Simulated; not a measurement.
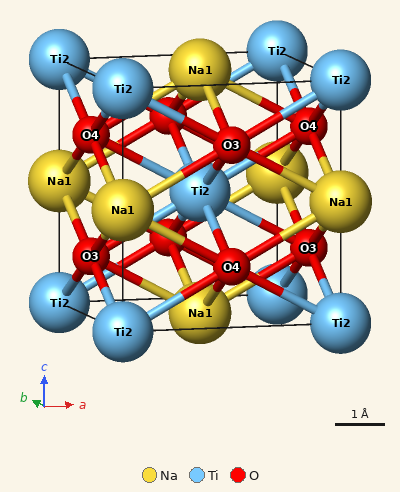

Figure 1. The structure (ball-and-stick view of the cell 2 times as large as that of the calculation, set on its symmetry axes, seen slightly off an axis; atoms are numbered from 1 in the order of the input).

## Single-point calculation of NaTiO2

System: NaTiO2 (4 atoms in the cell).
Method: DFT PBE, scalar-relativistic, plane waves, PAW, spin-polarised.

The structure was made by a generator, so it may or may not be a known phase. Figures and captions count atoms from 1; the log counts them from 0 in places.

## Input file
```yaml
crystal:
  lattice:
    - [-2.35956884, 2.35956884, 2.55150192]
    - [2.35956884, -2.35956884, 2.55150192]
    - [2.35956884, 2.35956884, -2.55150192]
  atoms:
    - { symbol: Na, position: [0.5, 0.5, 0.0] }
    - { symbol: Ti, position: [0.0, 0.0, 0.0], spin: 1.0 }
    - { symbol: O, position: [0.75, 0.25, 0.5] }
    - { symbol: O, position: [0.25, 0.75, 0.5] }
basis:
  ecutwfc: 420
kpoints:
  mp_grid: { grid: [6, 6, 6] }
hamiltonian:
  xc: pbe
scf:
  occupations: { method: gaussian, width: 0.1 }
  lower_state_search: "off"
output:
  forces: true
  stress: true
  eigenvalues: true
  populations: true
magnetization:
  spin_polarized: true
```

Run on 1 thread of AMD EPYC (Zen 5), 192 GiB of memory available, shared host.

Run as:
```bash
dft run input.yaml --threads 1 --pin off --max-ram 2560MiB --backend cpu --events-out ev --progress --plain --runs-dir out
```

## Log
```
Engine: dft, x86_64-unknown-linux-gnu
Pseudopotentials: kind: paw
Pseudopotential: Na, paw, valence charge 9, recommended cutoff 420 eV (normal), Na.paw
Pseudopotential: Ti, paw, valence charge 12, recommended cutoff 420 eV (normal), Ti.paw
Pseudopotential: O, paw, valence charge 6, recommended cutoff 420 eV (normal), O.paw
Functional definition: PBE
  parameter kappa = 0.804
  parameter beta = 0.06672455060314922
  exchange = pbe_x(kappa = kappa, mu = beta*pi^2/3)
  correlation = pbe_c(beta = beta)
Crystal: 4 atoms, lattice volume = 56.823 Å³
Basis set: ecut = 420 eV, 1089 PW (Γ), exchange–correlation on 60×60×60 points (8 copies of the dense FFT grid, shifted against one another)
Bands: 21, of which v1, the nominal top of the filled ones, is band 17 counted from 1 (16 counted from 0)
Symmetry: 16 space group operations
Space group: I4/mmm (ITA 139), of the structure as read, at distance tolerance 3.8e-5 Å
Magnetic group: BNS 139.531 (UNI 1191), of the structure as read, at distance tolerance 3.8e-5 Å
k-points: 30 of 216
Non-local potential: Na, projectors of the file, l = 0: 3, l = 1: 2, l = 2: 1
Non-local potential: Ti, projectors of the file, l = 0: 3, l = 1: 2, l = 2: 3, l = 3: 1
Non-local potential: O, projectors of the file, l = 0: 2, l = 1: 2, l = 2: 1
PAW form: soft (Blöchl's): semilocal exchange-correlation on the pseudo side does not see the compensation charge
PAW one-centre angular grid: Na, 110 points (default); XC on 64 Gauss nodes
PAW one-centre angular grid: Ti, 590 points (default); XC on 64 Gauss nodes
PAW one-centre angular grid: O, 110 points (default); XC on 64 Gauss nodes
Initial density: superposition of atomic densities (chi_scale 0.1, normalization cell, long waves kept (reshape's long-wave potential 0.00 eV rms))
Starting moments: Σ|m| = 1 μB on 1 of 4 sites
Initial wavefunctions: pseudopotential atomic-orbital guess
Functional: x = pbe(κ = 0.804, μ = 0.2195149727645171), c = pbe(β = 0.06672455060314922)
SCF iter   1: F=—  HF=-5123.619815 eV  |F-HF|=—  |Δ(HF+E_count)|=         —  Δρ=1.95e-1 (↑1.95e-1 ↓1.53e-1)  dr2=9.69e1  dr2_m=3.94e-1  M=1.517 μB ∫|m|=1.946 μB  β_m=1.00  ethr=3.10e-3  ⟨swp⟩=4.9  Hψ=4885  notcnv=0
preconditioner: auto → Kerker (q_TF=auto, 2.492 Å⁻¹)  [metal: Δε(μ)=0.010 eV  Ē_g=5.611 eV  σ=0.100 eV  W_gap=0.05  n_scr=14 (ndim 8)  ℏωp=20.3 eV  f_vac=0.000  D(μ)=5.26/eV (n_scr^D=62)]
spin=Collinear: Kerker preconditioning applied to the charge; magnetization (m = ρ↑ − ρ↓) channel mixes plain (no charge-response kernel on spin).
SCF iter   2: F=—  HF=-5122.343231 eV  |F-HF|=—  |Δ(HF+E_count)|=    1.28e0  Δρ=1.16e-1 (↑1.16e-1 ↓7.09e-2)  dr2=2.19e1  dr2_m=6.16e-1  M=0.813 μB ∫|m|=0.879 μB  β_m=0.30  ethr=3.10e-3  ⟨swp⟩=3.9  Hψ=3304  notcnv=0  defer=8
SCF iter   3: F=—  HF=-5119.502011 eV  |F-HF|=—  |Δ(HF+E_count)|=    2.84e0  Δρ=6.44e-2 (↑6.44e-2 ↓4.02e-2)  dr2=7.41e0  dr2_m=2.19e-1  M=0.986 μB ∫|m|=1.137 μB  β_m=0.30  ethr=3.10e-3  ⟨swp⟩=3.0  Hψ=2960  notcnv=0  defer=5
SCF iter   4: F=—  HF=-5118.882251 eV  |F-HF|=—  |Δ(HF+E_count)|=   6.20e-1  Δρ=6.70e-2 (↑6.70e-2 ↓4.14e-2)  dr2=6.33e0  dr2_m=3.99e-1  M=1.928 μB ∫|m|=2.131 μB  β_m=1.00  ethr=3.10e-3  ⟨swp⟩=2.8  Hψ=2952  notcnv=0  defer=16
SCF iter   5: F=—  HF=-5118.641566 eV  |F-HF|=—  |Δ(HF+E_count)|=   2.41e-1  Δρ=4.15e-2 (↑4.15e-2 ↓2.19e-2)  dr2=1.52e0  dr2_m=3.22e-1  M=1.102 μB ∫|m|=1.440 μB  β_m=0.30  ethr=3.10e-3  ⟨swp⟩=2.6  Hψ=2321  notcnv=0  defer=26
SCF iter   6: F=—  HF=-5118.597996 eV  |F-HF|=—  |Δ(HF+E_count)|=   4.36e-2  Δρ=1.41e-2 (↑1.41e-2 ↓1.10e-2)  dr2=1.22e-1  dr2_m=6.19e-2  M=1.276 μB ∫|m|=1.613 μB  β_m=1.00  ethr=3.10e-3  ⟨swp⟩=2.1  Hψ=1721  notcnv=0  defer=29
SCF iter   7: F=—  HF=-5118.630692 eV  |F-HF|=—  |Δ(HF+E_count)|=   3.27e-2  Δρ=2.91e-3 (↑1.61e-3 ↓2.91e-3)  dr2=1.04e-2  dr2_m=9.53e-4  M=1.258 μB ∫|m|=1.632 μB  β_m=1.00  ethr=3.69e-4  ⟨swp⟩=2.7  Hψ=2215  notcnv=0  defer=29
SCF iter   8: F=—  HF=-5118.636180 eV  |F-HF|=—  |Δ(HF+E_count)|=   5.49e-3  Δρ=2.12e-3 (↑2.12e-3 ↓1.49e-3)  dr2=1.86e-3  dr2_m=1.03e-3  M=1.263 μB ∫|m|=1.678 μB  β_m=1.00  ethr=3.15e-5  ⟨swp⟩=1.8  Hψ=1362  notcnv=0  defer=29
SCF iter   9: F=—  HF=-5118.640135 eV  |F-HF|=—  |Δ(HF+E_count)|=   3.95e-3  Δρ=2.90e-3 (↑2.90e-3 ↓5.55e-4)  dr2=8.73e-3  dr2_m=7.70e-4  M=1.265 μB ∫|m|=1.722 μB  β_m=1.00  ethr=5.64e-6  ⟨swp⟩=2.0  Hψ=2109  notcnv=0  defer=29
SCF iter  10: F=—  HF=-5118.641641 eV  |F-HF|=—  |Δ(HF+E_count)|=   1.51e-3  Δρ=1.47e-3 (↑1.47e-3 ↓6.91e-4)  dr2=2.02e-3  dr2_m=3.37e-4  M=1.243 μB ∫|m|=1.738 μB  β_m=0.30  ethr=5.64e-6  ⟨swp⟩=1.6  Hψ=1484  notcnv=0  defer=29
SCF iter  11: F=—  HF=-5118.643090 eV  |F-HF|=—  |Δ(HF+E_count)|=   1.45e-3  Δρ=1.34e-3 (↑1.14e-3 ↓1.34e-3)  dr2=4.86e-4  dr2_m=7.08e-4  M=1.220 μB ∫|m|=1.734 μB  β_m=0.30  ethr=5.64e-6  ⟨swp⟩=1.5  Hψ=1319  notcnv=0  defer=28
SCF iter  12: F=—  HF=-5118.643957 eV  |F-HF|=—  |Δ(HF+E_count)|=   8.67e-4  Δρ=1.39e-3 (↑1.09e-3 ↓1.39e-3)  dr2=3.93e-4  dr2_m=7.30e-4  M=1.211 μB ∫|m|=1.743 μB  β_m=0.30  ethr=1.47e-6  ⟨swp⟩=1.6  Hψ=1334  notcnv=0  defer=28
SCF iter  13: F=—  HF=-5118.644498 eV  |F-HF|=—  |Δ(HF+E_count)|=   5.41e-4  Δρ=1.21e-3 (↑1.21e-3 ↓1.11e-3)  dr2=1.36e-5  dr2_m=7.01e-4  M=1.208 μB ∫|m|=1.758 μB  β_m=0.30  ethr=1.19e-6  ⟨swp⟩=1.5  Hψ=1381  notcnv=0  defer=28
Mixer restart at iter 13: flushing history
spin-set hold released at iteration 13 (site moments contracting): the magnetisation degrees of freedom join the quasi-Newton model from the next iteration; the mixer history was flushed
SCF iter  14: F=—  HF=-5118.644903 eV  |F-HF|=—  |Δ(HF+E_count)|=   4.05e-4  Δρ=1.32e-3 (↑1.16e-3 ↓1.32e-3)  dr2=3.51e-5  dr2_m=7.92e-4  M=1.197 μB ∫|m|=1.767 μB  β_m=0.65  ethr=4.12e-8  ⟨swp⟩=2.0  Hψ=1922  notcnv=0  defer=26
SCF iter  15: F=—  HF=-5118.645572 eV  |F-HF|=—  |Δ(HF+E_count)|=   6.69e-4  Δρ=1.50e-3 (↑1.50e-3 ↓1.14e-3)  dr2=1.82e-4  dr2_m=8.94e-4  M=1.184 μB ∫|m|=1.792 μB  β_m=0.48  ethr=4.12e-8  ⟨swp⟩=2.4  Hψ=2289  notcnv=0  defer=26
SCF iter  16: F=—  HF=-5118.646279 eV  |F-HF|=—  |Δ(HF+E_count)|=   7.07e-4  Δρ=1.52e-3 (↑1.29e-3 ↓1.52e-3)  dr2=4.20e-5  dr2_m=1.02e-3  M=1.156 μB ∫|m|=1.818 μB  β_m=0.69  ethr=4.12e-8  ⟨swp⟩=2.6  Hψ=2283  notcnv=0  defer=26
SCF iter  17: F=—  HF=-5118.645476 eV  |F-HF|=—  |Δ(HF+E_count)|=   8.03e-4  Δρ=1.58e-3 (↑1.20e-3 ↓1.58e-3)  dr2=2.03e-4  dr2_m=9.80e-4  M=1.181 μB ∫|m|=1.781 μB  β_m=0.11  ethr=4.12e-8  ⟨swp⟩=2.8  Hψ=2245  notcnv=0  defer=26
SCF iter  18: F=—  HF=-5118.644615 eV  |F-HF|=—  |Δ(HF+E_count)|=   8.61e-4  Δρ=1.35e-3 (↑1.28e-3 ↓1.35e-3)  dr2=1.18e-5  dr2_m=8.93e-4  M=1.211 μB ∫|m|=1.747 μB  β_m=0.08  ethr=4.12e-8  ⟨swp⟩=3.4  Hψ=2402  notcnv=0  defer=26
SCF iter  19: F=—  HF=-5118.643713 eV  |F-HF|=—  |Δ(HF+E_count)|=   9.02e-4  Δρ=1.57e-3 (↑1.57e-3 ↓1.31e-3)  dr2=1.13e-4  dr2_m=1.04e-3  M=1.243 μB ∫|m|=1.716 μB  β_m=0.61  ethr=3.59e-8  ⟨swp⟩=3.0  Hψ=2470  notcnv=0  defer=26
SCF iter  20: F=—  HF=-5118.636219 eV  |F-HF|=—  |Δ(HF+E_count)|=   7.49e-3  Δρ=3.47e-3 (↑2.15e-3 ↓3.47e-3)  dr2=1.78e-3  dr2_m=3.94e-3  M=1.356 μB ∫|m|=1.541 μB  β_m=0.11  ethr=3.59e-8  ⟨swp⟩=4.0  Hψ=2954  notcnv=0  defer=26  recentre
SCF iter  21: F=—  HF=-5118.646677 eV  |F-HF|=—  |Δ(HF+E_count)|=   1.05e-2  Δρ=1.97e-3 (↑1.22e-3 ↓1.97e-3)  dr2=1.13e-3  dr2_m=1.18e-3  M=1.139 μB ∫|m|=1.829 μB  β_m=0.31  ethr=3.59e-8  ⟨swp⟩=4.1  Hψ=3419  notcnv=0  defer=26
SCF iter  22: F=—  HF=-5118.651197 eV  |F-HF|=—  |Δ(HF+E_count)|=   4.52e-3  Δρ=2.15e-3 (↑2.15e-3 ↓1.36e-3)  dr2=7.29e-4  dr2_m=1.53e-3  M=1.032 μB ∫|m|=2.023 μB  β_m=0.63  ethr=3.59e-8  ⟨swp⟩=3.7  Hψ=2942  notcnv=0  defer=25
SCF iter  23: F=—  HF=-5118.652092 eV  |F-HF|=—  |Δ(HF+E_count)|=   8.95e-4  Δρ=8.32e-3 (↑8.32e-3 ↓5.66e-3)  dr2=7.00e-2  dr2_m=1.18e-2  M=1.000 μB ∫|m|=2.334 μB  β_m=0.54  ethr=3.59e-8  ⟨swp⟩=4.0  Hψ=3111  notcnv=0  defer=29  recentre
SCF iter  24: F=—  HF=-5118.651078 eV  |F-HF|=—  |Δ(HF+E_count)|=   1.01e-3  Δρ=1.79e-3 (↑1.79e-3 ↓1.55e-3)  dr2=1.78e-4  dr2_m=1.42e-3  M=1.033 μB ∫|m|=2.017 μB  β_m=0.59  ethr=3.59e-8  ⟨swp⟩=4.0  Hψ=3267  notcnv=0  defer=25
SCF iter  25: F=—  HF=-5118.653608 eV  |F-HF|=—  |Δ(HF+E_count)|=   2.53e-3  Δρ=3.67e-3 (↑3.67e-3 ↓1.44e-3)  dr2=1.15e-2  dr2_m=1.65e-3  M=1.001 μB ∫|m|=2.192 μB  β_m=0.36  ethr=3.59e-8  ⟨swp⟩=3.3  Hψ=3012  notcnv=0  defer=27  recentre
SCF iter  26: F=—  HF=-5118.653547 eV  |F-HF|=—  |Δ(HF+E_count)|=   6.15e-5  Δρ=3.49e-3 (↑3.49e-3 ↓1.46e-3)  dr2=1.04e-2  dr2_m=1.51e-3  M=1.001 μB ∫|m|=2.193 μB  β_m=0.27  ethr=3.59e-8  ⟨swp⟩=2.0  Hψ=2114  notcnv=0  defer=28
SCF iter  27: F=—  HF=-5118.653171 eV  |F-HF|=—  |Δ(HF+E_count)|=   3.75e-4  Δρ=1.90e-3 (↑1.90e-3 ↓1.31e-3)  dr2=3.48e-3  dr2_m=6.07e-4  M=1.001 μB ∫|m|=2.199 μB  β_m=0.05  ethr=3.59e-8  ⟨swp⟩=2.8  Hψ=2410  notcnv=0  defer=29
SCF iter  28: F=—  HF=-5118.653313 eV  |F-HF|=—  |Δ(HF+E_count)|=   1.42e-4  Δρ=6.78e-4 (↑6.78e-4 ↓4.41e-4)  dr2=4.20e-4  dr2_m=6.45e-5  M=1.001 μB ∫|m|=2.166 μB  β_m=0.52  ethr=3.59e-8  ⟨swp⟩=2.6  Hψ=2344  notcnv=0  defer=29
SCF iter  29: F=—  HF=-5118.653329 eV  |F-HF|=—  |Δ(HF+E_count)|=   1.58e-5  Δρ=1.17e-4 (↑1.17e-4 ↓8.46e-5)  dr2=1.08e-5  dr2_m=3.72e-6  M=1.002 μB ∫|m|=2.146 μB  β_m=0.76  ethr=3.59e-8  ⟨swp⟩=2.2  Hψ=2253  notcnv=0  defer=29
SCF iter  30: F=—  HF=-5118.653355 eV  |F-HF|=—  |Δ(HF+E_count)|=   2.63e-5  Δρ=1.00e-4 (↑1.00e-4 ↓7.74e-5)  dr2=1.53e-5  dr2_m=9.71e-7  M=1.001 μB ∫|m|=2.152 μB  β_m=0.76  ethr=3.26e-8  ⟨swp⟩=2.0  Hψ=2053  notcnv=0  defer=29
SCF iter  31: F=—  HF=-5118.653355 eV  |F-HF|=—  |Δ(HF+E_count)|=   9.29e-8  Δρ=6.29e-5 (↑6.29e-5 ↓4.68e-5)  dr2=5.76e-6  dr2_m=5.25e-7  M=1.001 μB ∫|m|=2.147 μB  β_m=0.68  ethr=3.26e-8  ⟨swp⟩=1.9  Hψ=1549  notcnv=0  defer=29
SCF iter  32: F=—  HF=-5118.653355 eV  |F-HF|=—  |Δ(HF+E_count)|=   1.27e-8  Δρ=2.39e-5 (↑2.07e-5 ↓2.39e-5)  dr2=6.64e-7  dr2_m=1.28e-7  M=1.001 μB ∫|m|=2.148 μB  β_m=0.84  ethr=1.75e-8  ⟨swp⟩=1.0  Hψ=1233  notcnv=0  defer=29
SCF iter  33: F=-5118.653355 eV  HF=-5118.653355 eV  |F-HF|=6.21e-9  |Δ(HF+E_count)|=   1.19e-7  Δρ=3.91e-6 (↑3.91e-6 ↓1.71e-6)  dr2=1.37e-8  dr2_m=2.35e-9  M=1.001 μB ∫|m|=2.150 μB  ethr=3.03e-10  ⟨swp⟩=4.2  Hψ=4744  notcnv=0
SCF 1 converged in 33 iterations: F = -5118.653355 eV  dr2 = 1.37e-8
  greatest PAW one-centre occupation: 0.999 electrons in one spin orbital (limit 2), on the Na atom at site 0 (counted from 0), in its partial waves of l = 0
```

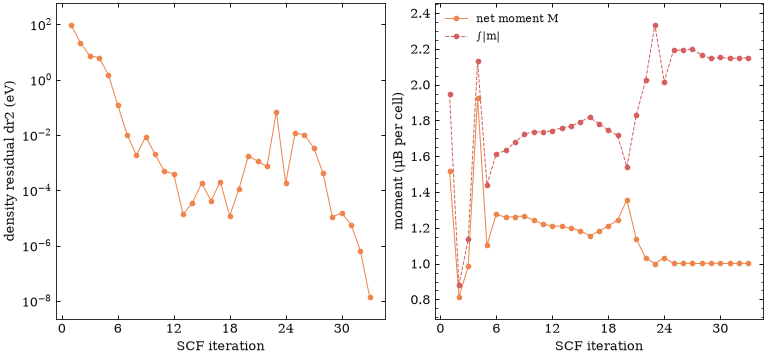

Figure 2. Convergence of the self-consistent field: density residual dr2 and magnetic moment against the SCF iteration. The residual falls unevenly and jumps up by a factor of two or more 8 times on the way down. The net moment goes from 1.5 to 1.0 μB per cell.

```
SCF converged after 33 iterations
Magnetization: 1.0014 μB (17.0007 up, 15.9993 down)
Absolute magnetization: 2.1495 μB (∫|ρ↑−ρ↓|, with the PAW one-centre terms)
Spin contamination: 0.3516 ħ² per cell (⟨S²⟩ above its minimum at these occupations)
Per-site moments (μB) at R_I (Å): [(0.04201557378833076, 1.052494542), (1.2215261612931472, 1.052494542), (-0.2838903769832728, 1.052494542), (-0.28389037698327274, 1.052494542)]
Free energy (F): -5118.653355 eV
Harris-Foulkes:  -5118.653355 eV  (|F-HF|=6.21e-9)
Internal energy: -5118.636796 eV  (E = F + TS)
E sigma→0 (E₀):  -5118.645075 eV
Entropy (-TS):   -0.016559 eV (-4.140 meV/atom)
Fermi energy:    6.773055 eV
--- Per-component energies (eV) ---
  E_band       = -439.775520
  E_kinetic    = 725.768663
  E_local      = -2690.896933  (includes V_loc(G=0)·N_el)
  E_nonlocal   = 222.247233
  E_hartree    = 968.155898
  E_xc         = -279.453201
  E_vxc        = -353.994591  (∫ρ·V_xc dr)
  E_paw        = -1624.777795  (= ΣΔE_a)
  E_vpaw       = -279.219770  (= ΣTr[D̂ρ^β])
  E_aug_tail   = 0.004745  (compensation charges beyond the density's cutoff)
  E_ewald      = -2439.685405
  E_smearing   = -0.016559  (= −TS)
  E_closure    = -0.000000  (closes the sum)
  Σ components = -5118.653355   (vs F -5118.653355, Δ=0.00e0)
--- Forces (eV/Å), atoms counted from 1 ---
  atom   1  Na    -0.00000000     0.00000000     0.00000000
  atom   2  Ti    -0.00000000     0.00000000    -0.00000000
  atom   3  O      0.00000000    -0.00000000     0.00000000
  atom   4  O     -0.00000000    -0.00000000     0.00000000
  max |Σ_I F_I| component: 1.73e-18 eV/Å
--- Stress (GPa, compression-positive) ---
      -38.948893      -0.000000       0.000000
       -0.000000     -38.948893       0.000000
        0.000000      -0.000000      16.989868
  P = ⅓ Tr σ = -20.3026 GPa (-203.026 kbar)
--- Band table (eV; the first three rows and the last of 60) ---
  k-point 0 ↑: bands = ["-51.7607", "-44.9958", "-27.9946", "-27.9946", "-27.9400", "-17.0854", "-16.8389", "-16.8389", "-10.2497", "-8.9402", "3.3074", "3.6603", "3.6603", "4.8085", "4.8085", "5.8906", "6.3347", "7.3222", "7.7725", "7.9980", "8.4511"]
  k-point 1 ↑: bands = ["-51.7606", "-44.9958", "-27.9970", "-27.9946", "-27.9410", "-17.0864", "-16.8440", "-16.8390", "-10.1755", "-8.9836", "3.3339", "3.7693", "3.7818", "4.0192", "4.7256", "6.0432", "6.5566", "7.2507", "7.9722", "8.2433", "8.2521"]
  k-point 2 ↑: bands = ["-51.7603", "-44.9956", "-28.0018", "-27.9947", "-27.9429", "-17.0884", "-16.8534", "-16.8392", "-10.0223", "-9.0682", "2.5708", "3.4300", "4.0672", "4.4861", "4.9373", "6.0621", "6.8010", "6.9584", "7.6242", "8.0003", "8.0098"]
  k-point 29 ↓: bands = ["-50.4931", "-44.9708", "-26.8815", "-26.8815", "-26.3903", "-17.0442", "-16.8301", "-16.8301", "-10.3083", "-9.6540", "2.3408", "3.0911", "3.0911", "4.8656", "4.8656", "6.6723", "8.1819", "8.1923", "8.1966", "8.6668", "8.6668"]
--- Löwdin populations: 4 sites ---
  site symbol       q [e]    m [muB]
     0     Na      8.3450     0.0231
     1     Ti     10.8335     1.5566
     2      O      6.8300    -0.2991
     3      O      6.8300    -0.2991
  spilling = 0.004891 (of n_electrons = 33.000000)
```

## File populations.tsv
```
# site	symbol	l	j	q_up	q_dn
# orbitals = lowdin
# n_electrons = 33.000000
# spilling = 0.004891
0	Na	0_2S	-	0.992643	0.989578
0	Na	0_3S	-	0.193943	0.176537
0	Na	1_2P	-	2.997458	2.994863
1	Ti	0_3S	-	0.965724	0.965510
1	Ti	0_4S	-	0.263453	0.201916
1	Ti	1_3P	-	2.996072	2.996061
1	Ti	2_3D	-	1.969809	0.474947
2	O	0_2S	-	0.947404	0.947324
2	O	1_2P	-	2.318077	2.617242
3	O	0_2S	-	0.947404	0.947324
3	O	1_2P	-	2.318077	2.617242
```

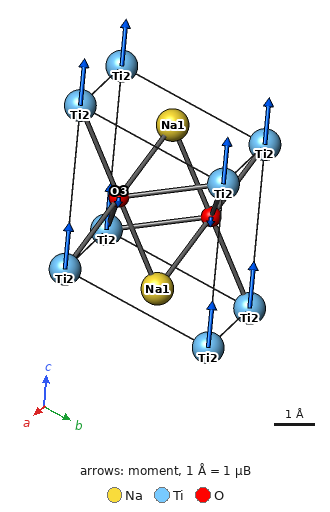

Figure 3. Magnetic moments of the sites as blue arrows (ball-and-stick view of the cell of the calculation, seen slightly off an axis; atoms are numbered from 1 in the order of the input); small moments hardly show. The run is collinear, so the axis drawn is arbitrary. Site moments: Ti2 (1.22 μB); O3, O4 (−0.28 μB). They are counted near the atoms and needn't add up to the moment of the cell.

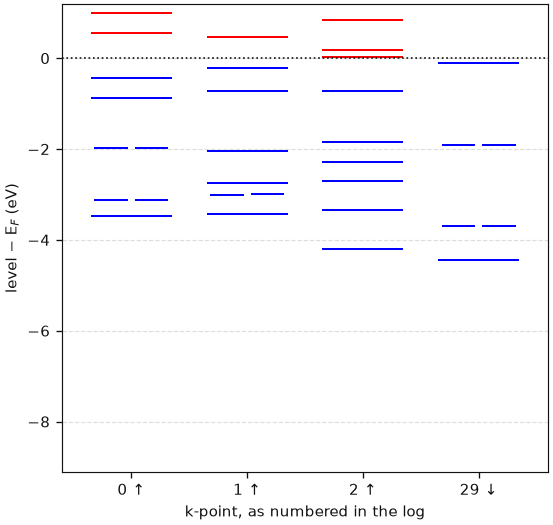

Figure 4. Kohn–Sham levels near the Fermi level (dotted) at the few k-points that the log prints; levels within 0.02 eV of each other stand side by side. The system is metallic on the full mesh.

## Summary

| quantity | value |
| --- | --- |
| outcome | converged |
| space group (tolerance 0.01 Å) | I4/mmm (139) |
| electrons treated | 33 |
| free energy | −5118.6534 eV |
| Fermi energy | 6.773 eV |
| gap on the k-point mesh | none (metallic) |
| net moment of the cell | 1.00 μB |
| integrated absolute moment | 2.15 μB |
| pressure | −20.30 GPa |
| largest force (length of the vector) | under 0.001 eV/Å |
| wall time | 4.9 s |
| peak memory | 0.4 GiB |
